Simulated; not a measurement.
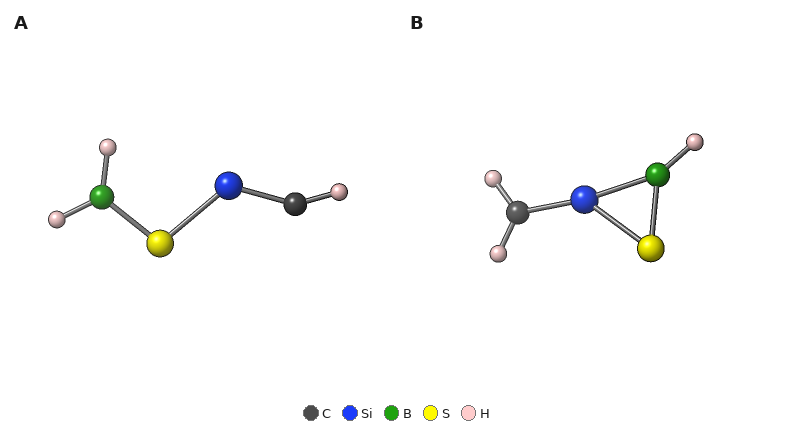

2 stationary structures of one formula. Geometries: PBE0-D4/def2-TZVP. Electronic energies: RHF-CCSD(T) (frozen core)/def2-TZVPP, without zero-point energy. No frequency run is at hand to confirm each as a minimum. Each is one conformer, not always the lowest.

Question: Which is lowest in energy, and by how much?

Answer: B is lowest (Cs); A lies 37.1 kcal/mol above it (Cs).

Give E(B) − E(A) in kcal/mol at these levels too: PBE-D4/def2-TZVPP; B3LYP-D4/def2-TZVPP; RHF-CCSD(T) (frozen core)/def2-TZVPP; r2SCAN-D4/def2-TZVPP; PBE0-D4/def2-TZVPP; PBE0-D4/def2-TZVP; ωB97M-V/def2-TZVPP.

```tsv
level	E(B) − E(A) (kcal/mol)
PBE-D4/def2-TZVPP	−43.1
B3LYP-D4/def2-TZVPP	−40.5
RHF-CCSD(T) (frozen core)/def2-TZVPP	−37.1
r2SCAN-D4/def2-TZVPP	−44.8
PBE0-D4/def2-TZVPP	−47.2
PBE0-D4/def2-TZVP	−47.1
ωB97M-V/def2-TZVPP	−45.2
```

Time and hardware: 14 timed runs behind this (inputs of 7 atoms) took 1.9 to 43 s of wall time each (median 4.3 s), on 2 threads of Arm Neoverse V2. The hosts were shared, so the times are rough. The program was a development build.
